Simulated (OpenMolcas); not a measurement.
CH₃BClFO: excited-state calculation (part 1 of 4)

The run: excited-state calculation of CH₃BClFO. Method and program: CASPT2/ANO-RCC-VDZP, DKH2, PCM solvent chlorobenzene (OpenMolcas 26.06).

The geometry comes from this level: PBE0-D4/def2-TZVP.

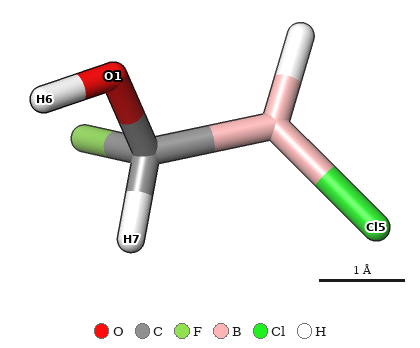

The structure as given in the input (stick view, seen at a tilt; atoms are numbered from 1 in the order of the input).

## The input
```
* CH3BClFO CASPT2
&GATEWAY
Coord
8
angstrom
O       -0.045500       0.346900       1.395700
C        0.458900       0.058800       0.147300
F        1.315100      -1.045400       0.209200
B       -0.767200      -0.356700      -0.774700
Cl      -1.105700       0.541100      -2.217200
H        0.620500       0.802400       1.920200
H        1.073200       0.877500      -0.246600
H       -1.457200      -1.281600      -0.489900
Basis = ANO-RCC-VDZP
Group = NoSym
RICD
RF-Input
PCM-Model
Solvent=chlorobenzene
End of RF-Input
&SEWARD
&RASSCF
FileOrb = $CurrDir/step2.RasOrb
Spin = 1
Nactel = 2 0 0
Inactive = 23
Ras2 = 2
CIRoot = 3 3 1
OrbListing = Few
OrbAppear = Compact
RFRoot = 1
&CASPT2
Multistate = all
IPEA = 0.15
Shift = 0.1
RFPert
```

Command:
```bash
export MOLCAS_MEM=1860
pymolcas step11.input > step11.log
```

## The program's output
```
--- Start Module: gateway ---

                                              &GATEWAY

                       available to each process: 1.9 GB of memory, 1 thread

++    Symmetry information:
      ---------------------

                    Character Table for C1

                             E
                    a        1  x, y, xy, Rz, z, xz, Ry, yz, Rx, I
--

++    Basis set information:
      ----------------------

      Basis set label: O.ANO-RCC...3S2P1D.

      Electronic valence basis set:
      ------------------
      Associated Effective Charge   8.000000 au
      Associated Actual Charge      8.000000 au
      Nuclear Model: Point charge

      Shell  nPrim  nBasis  Cartesian Spherical Contaminant
         s      14       3        X
         p       9       2        X
         d       4       1                 X

      Basis set label: C.ANO-RCC...3S2P1D.

      Electronic valence basis set:
      ------------------
      Associated Effective Charge   6.000000 au
      Associated Actual Charge      6.000000 au
      Nuclear Model: Point charge

      Shell  nPrim  nBasis  Cartesian Spherical Contaminant
         s      14       3        X
         p       9       2        X
         d       4       1                 X

      Basis set label: F.ANO-RCC...3S2P1D.

      Electronic valence basis set:
      ------------------
      Associated Effective Charge   9.000000 au
      Associated Actual Charge      9.000000 au
      Nuclear Model: Point charge

      Shell  nPrim  nBasis  Cartesian Spherical Contaminant
         s      14       3        X
         p       9       2        X
         d       4       1                 X

      Basis set label: B.ANO-RCC...3S2P1D.

      Electronic valence basis set:
      ------------------
      Associated Effective Charge   5.000000 au
      Associated Actual Charge      5.000000 au
      Nuclear Model: Point charge

      Shell  nPrim  nBasis  Cartesian Spherical Contaminant
         s      14       3        X
         p       9       2        X
         d       5       1                 X

      Basis set label: CL.ANO-RCC...4S3P1D.

      Electronic valence basis set:
      ------------------
      Associated Effective Charge  17.000000 au
      Associated Actual Charge     17.000000 au
      Nuclear Model: Point charge

      Shell  nPrim  nBasis  Cartesian Spherical Contaminant
         s      17       4        X
         p      12       3        X
         d       5       1                 X

      Basis set label: H.ANO-RCC...2S1P.

      Electronic valence basis set:
      ------------------
      Associated Effective Charge   1.000000 au
      Associated Actual Charge      1.000000 au
      Nuclear Model: Point charge

      Shell  nPrim  nBasis  Cartesian Spherical Contaminant
         s       8       2        X
         p       4       1        X
--

++    Molecular structure info:
      -------------------------

                    ************************************************
                    **** Cartesian Coordinates / bohr, angstrom ****
                    ************************************************

     Center  Label                x              y              z                     x              y              z
        1      O1              -0.085983       0.655546       2.637491             -0.045500       0.346900       1.395700
        2      C2               0.867195       0.111116       0.278357              0.458900       0.058800       0.147300
        3      F3               2.485179      -1.975520       0.395331              1.315100      -1.045400       0.209200
        4      B4              -1.449798      -0.674065      -1.463971             -0.767200      -0.356700      -0.774700
        5      CL5             -2.089470       1.022531      -4.189901             -1.105700       0.541100      -2.217200
        6      H6               1.172575       1.516316       3.628652              0.620500       0.802400       1.920200
        7      H7               2.028054       1.658235      -0.466006              1.073200       0.877500      -0.246600
        8      H8              -2.753709      -2.421873      -0.925777             -1.457200      -1.281600      -0.489900

                    ***************************************
                    *    InterNuclear Distances / bohr    *
                    ***************************************

               1 O1            2 C2            3 F3            4 B4            5 CL5           6 H6
    1 O1       0.000000
    2 C2       2.602012        0.000000
    3 F3       4.308208        2.643029        0.000000
    4 B4       4.522151        3.003443        4.542557        0.000000
    5 CL5      7.124740        5.434876        7.137231        3.273883        0.000000
    6 H6       1.818597        3.645864        4.936620        6.132652        8.486138        0.000000
    7 H7       3.886673        2.072498        3.762318        4.304766        5.587979        4.185477
    8 H8       5.411483        4.580057        5.421301        2.246034        4.791621        7.188036

               7 H7            8 H8
    7 H7       0.000000
    8 H8       6.302692        0.000000

                    *******************************************
                    *    InterNuclear Distances / angstrom    *
                    *******************************************

               1 O1            2 C2            3 F3            4 B4            5 CL5           6 H6
    1 O1       0.000000
    2 C2       1.376925        0.000000
    3 F3       2.279806        1.398631        0.000000
    4 B4       2.393019        1.589354        2.403818        0.000000
    5 CL5      3.770250        2.876012        3.776860        1.732465        0.000000
    6 H6       0.962360        1.929308        2.612347        3.245260        4.490671        0.000000
    7 H7       2.056739        1.096718        1.990933        2.277984        2.957031        2.214859
    8 H8       2.863633        2.423662        2.868829        1.188550        2.535617        3.803745

               7 H7            8 H8
    7 H7       0.000000
    8 H8       3.335241        0.000000

                    **************************************
                    *    Valence Bond Angles / degree    *
                    **************************************
                          Atom centers                 Phi
                      2 C2       1 O1       6 H6       109.86
                      1 O1       2 C2       3 F3       110.45
                      1 O1       2 C2       7 H7       112.00
                      3 F3       2 C2       7 H7       105.21

           ***************************************************************
           *              Valence Dihedral Angles / degree               *
           ***************************************************************
                    Atom centers                       Phi1     Phi2     Theta
           6 H6       1 O1       2 C2       7 H7        109.86   112.00   -39.54
           3 F3       2 C2       1 O1       6 H6        110.45   109.86    77.37
--

            Nuclear Potential Energy            202.58171951 au

--- Stop Module: gateway /rc=_RC_ALL_IS_WELL_ ---
--- Module gateway spent 1 second ---

--- Start Module: seward ---

                                              &SEWARD

                       available to each process: 1.9 GB of memory, 1 thread

               SEWARD will generate:
                  Multipole Moment integrals up to order  2
                  Kinetic Energy integrals
                  Nuclear Attraction integrals (point charge)
                  One-Electron Hamiltonian integrals
                  Velocity integrals
                  Relativistic Douglas-Kroll-Hess integrals:
                    - Parametrization         : EXP
                    - DKH order of Hamiltonian: 2
                    - DKH order of Properties : 0
                         - multipole moment operators
                         - electric potential operators
                         - contact operators
                  Reaction Field integrals (PCM)
                  Orbital angular momentum around ( -0.3368   0.0352  -1.1182 )
                  Velocity quadrupole around ( -0.3368   0.0352  -1.1182 )
                  Atomic mean-field integrals
                  RI decomposed two-electron repulsion integrals stored Cholesky style
                   - acCD auxiliary basis
                   - CD Threshold:   1.00E-04

                   Integrals are discarded if absolute value <: 1.00E-14
                   Integral cutoff threshold is set to       <: 1.00E-16

            Nuclear Potential Energy            202.58171951 au

      Basis set specifications :
      Symmetry species         a
      Basis functions           89

--- Stop Module: seward /rc=_RC_ALL_IS_WELL_ ---
--- Module seward spent 3 seconds ---

--- Start Module: rasscf ---

                                              &RASSCF

                       available to each process: 1.9 GB of memory, 1 thread

      Header of the ONEINT file:
      --------------------------

      OrdInt status: non-squared

      Cartesian coordinates in angstrom:
      -----------------------------------------------------
      No.  Label        X            Y            Z
      -----------------------------------------------------
       1   O1        -0.04550000   0.34690000   1.39570000
       2   C2         0.45890000   0.05880000   0.14730000
       3   F3         1.31510000  -1.04540000   0.20920000
       4   B4        -0.76720000  -0.35670000  -0.77470000
       5   CL5       -1.10570000   0.54110000  -2.21720000
       6   H6         0.62050000   0.80240000   1.92020000
       7   H7         1.07320000   0.87750000  -0.24660000
       8   H8        -1.45720000  -1.28160000  -0.48990000
      -----------------------------------------------------
      Nuclear repulsion energy =  202.58171951

++    Wave function specifications:
      -----------------------------

      Number of closed shell electrons          46
      Number of electrons in active shells       2
      Max number of holes in RAS1 space          0
      Max nr of electrons in RAS3 space          0
      Number of inactive orbitals               23
      Number of active orbitals                  2
      Number of secondary orbitals              64
      Spin quantum number                      0.0
      State symmetry                             1
--

++    Orbital specifications:
      -----------------------

      Symmetry species                           1
                                                 a
      Frozen orbitals                            0
      Inactive orbitals                         23
      Active orbitals                            2
      RAS1 orbitals                              0
      RAS2 orbitals                              2
      RAS3 orbitals                              0
      Secondary orbitals                        64
      Deleted orbitals                           0
      Number of basis functions                 89
--

++    CI expansion specifications:
      ----------------------------

      Number of CSFs                             3
      Number of spin combinations                3
      Number of determinants                     4
      Number of root(s) required                 3
      Root chosen for geometry opt.              3
      CI roots used                              1     2     3
      weights                                0.333 0.333 0.333
      highest root included in the CI            3
      max. size of the explicit Hamiltonian      3
--

++    Optimization specifications:
      ----------------------------

      RASSCF algorithm: LK RI/DF
      Maximum number of macro iterations       200
      Maximum number of SX iterations          100
      Threshold for RASSCF energy            1.000E-08
      Threshold for max MO rotation          1.000E-01
      Threshold for max BLB element          1.000E-04
      Level shift parameter                  5.000E-01
      Make Quasi-Newton update

      Polarizable Continuum Model (PCM) activated
      Solvent: chlorobenzene
      Version: Dielectric
      Average area for surface element on the cavity boundary: 0.4000 angstrom^2
      Minimum radius for added spheres: 0.2000 angstrom
      Calculation type: equilibrium

      Reaction field from state:            1
--

      The MO-coefficients are taken from the file:
      step2.RasOrb
      Title: RASSCF average (pseudo-natural) orbitals

      Total molecular charge    0.00

      ************************************************************************************************************************
      *                                            Wave function control section                                             *
      ************************************************************************************************************************

                                         RASSCF iterations: Energy and convergence statistics
                                         ----------------------------------------------------

          iter iter root      energy       change     param      element    value   shift minimum  type update hh:mm:ss
 Nr of preliminary CI iterations:   1
        1   1    6    0  -699.55000097    0.00E+00   6.28E-03   14  37 1  8.87E-03*  0.23   0.00    SX    NO    0:00:02
        2   1    5    0  -699.55117196   -1.17E-03*  3.35E-03   14  26 1 -3.48E-03*  0.23   0.00    SX    NO    0:00:02
        3   1    5    0  -699.55149869   -3.27E-04*  2.74E-03   14  26 1 -1.88E-03*  0.23   0.00    SX    NO    0:00:02
        4   1    5    0  -699.55159922   -1.01E-04* -1.99E-03   20  24 1 -1.26E-03*  0.23   0.00    SX    NO    0:00:02
        5   1    5    0  -699.55165354   -5.43E-05*  5.85E-03   20  25 1 -9.89E-04*  0.23   1.16    QN   YES    0:00:02
        6   1    5    0  -699.55172597   -7.24E-05* -1.03E-03   21  30 1 -4.36E-04*  0.23   1.02    QN   YES    0:00:02
        7   1    4    0  -699.55172713   -1.16E-06* -1.09E-03   14  26 1  3.46E-04*  0.23   0.44    QN   YES    0:00:02
        8   1    4    0  -699.55171795    9.18E-06* -7.10E-04   23  28 1  1.04E-04*  0.23   0.07    LS   YES    0:00:02
        9   1    4    0  -699.55172444   -6.49E-06*  7.72E-04   14  26 1  2.55E-04*  0.23   0.95    QN   YES    0:00:02
       10   1    4    0  -699.55171481    9.63E-06*  5.15E-04   17  24 1 -4.12E-05   0.23   0.05    LS   YES    0:00:02
       11   1    4    0  -699.55172157   -6.75E-06*  5.22E-04   14  26 1  1.69E-04*  0.23   0.97    QN   YES    0:00:02
       12   1    4    0  -699.55171520    6.37E-06*  3.52E-04   17  25 1 -2.56E-05   0.23   0.03    LS   YES    0:00:02
       13   1    4    0  -699.55171965   -4.46E-06*  3.66E-04   23  28 1  1.12E-04*  0.23   0.98    QN   YES    0:00:02
       14   1    3    0  -699.55171541    4.25E-06*  2.49E-04   19  24 1  1.87E-05   0.23   0.03    LS   YES    0:00:02
       15   1    4    0  -699.55171838   -2.97E-06* -2.61E-04   23  28 1  7.41E-05   0.23   0.98    QN   YES    0:00:02
       16   1    3    0  -699.55171559    2.78E-06* -1.79E-04   19  24 1  1.41E-05   0.23   0.02    LS   YES    0:00:02
       17   1    4    0  -699.55171754   -1.95E-06* -2.08E-04   23  28 1  4.82E-05   0.23   0.99    QN   YES    0:00:02
       18   1    3    0  -699.55171571    1.83E-06* -1.43E-04   21  25 1  1.11E-05   0.23   0.02    LS   YES    0:00:02
       19   1    4    0  -699.55171699   -1.28E-06* -1.66E-04   23  28 1  3.08E-05   0.23   0.99    QN   YES    0:00:02
       20   1    3    0  -699.55171579    1.20E-06* -1.14E-04   20  29 1  9.01E-06   0.23   0.01    LS   YES    0:00:02
       21   1    3    0  -699.55171663   -8.36E-07* -1.32E-04   17  24 1 -2.17E-05   0.23   0.99    QN   YES    0:00:02
       22   1    3    0  -699.55171585    7.78E-07* -9.15E-05   20  29 1  7.32E-06   0.23   0.01    LS   YES    0:00:02
       23   1    3    0  -699.55171639   -5.44E-07* -1.05E-04   17  24 1 -1.58E-05   0.23   0.99    QN   YES    0:00:02
       24   1    3    0  -699.55171589    5.02E-07* -7.29E-05   20  29 1  5.82E-06   0.23   0.01    LS   YES    0:00:02
       25   1    3    0  -699.55171624   -3.51E-07* -8.36E-05   21  24 1  1.20E-05   0.23   0.99    QN   YES    0:00:02
       26   1    3    0  -699.55171592    3.21E-07* -5.81E-05   20  29 1  4.59E-06   0.23   0.01    LS   YES    0:00:02
       27   1    3    0  -699.55171614   -2.24E-07* -6.64E-05   21  24 1  9.32E-06   0.23   0.99    QN   YES    0:00:02
       28   1    3    0  -699.55171594    2.03E-07* -4.61E-05   20  29 1  3.55E-06   0.23   0.01    LS   YES    0:00:02
       29   1    3    0  -699.55171608   -1.41E-07*  5.25E-05   21  24 1  7.17E-06   0.23   1.00    QN   YES    0:00:02
       30   1    3    0  -699.55171596    1.27E-07*  3.66E-05   20  29 1  2.71E-06   0.23   0.01    LS   YES    0:00:02
       31   1    3    0  -699.55171604   -8.82E-08*  4.15E-05   21  25 1  5.54E-06   0.23   1.00    QN   YES    0:00:02
       32   1    3    0  -699.55171597    7.82E-08*  2.89E-05   23  25 1 -2.09E-06   0.23   0.01    LS   YES    0:00:02
       33   1    3    0  -699.55171602   -5.44E-08*  3.28E-05   21  25 1  4.24E-06   0.23   1.00    QN   YES    0:00:02
       34   1    3    0  -699.55171597    4.79E-08*  2.29E-05   23  25 1 -1.74E-06   0.23   0.00    LS   YES    0:00:02
       35   1    3    0  -699.55171601   -3.33E-08*  2.59E-05   21  25 1  3.19E-06   0.23   1.00    QN   YES    0:00:02
       36   1    3    0  -699.55171598    2.94E-08*  1.80E-05   23  25 1 -1.42E-06   0.23   0.00    LS   YES    0:00:02
       37   1    3    0  -699.55171600   -2.04E-08*  2.03E-05   21  25 1  2.36E-06   0.23   1.00    QN   YES    0:00:02
       38   1    3    0  -699.55171598    1.83E-08*  1.42E-05   23  25 1 -1.14E-06   0.23   0.00    LS   YES    0:00:02
       39   1    3    0  -699.55171599   -1.27E-08*  1.58E-05   21  25 1  1.71E-06   0.23   1.00    QN   YES    0:00:02
       40   1    3    0  -699.55171598    1.20E-08*  1.10E-05   23  25 1 -8.86E-07   0.23   0.00    LS   YES    0:00:02
       41   1    3    0  -699.55171599   -8.23E-09   1.21E-05   23  25 1 -1.29E-06   0.23   1.00    QN   YES    0:00:02
      Convergence after 41 iterations
       42   1    3    0  -699.55171598    8.44E-09   1.21E-05   23  25 1 -6.71E-07   0.23   1.00    QN   YES    0:00:02
```

The OpenMolcas run behind this (8 atoms in its input) took 1.8 min on one thread of Intel Xeon Platinum 8259CL (Skylake/Cascade Lake). The host was shared, so the time is rough.
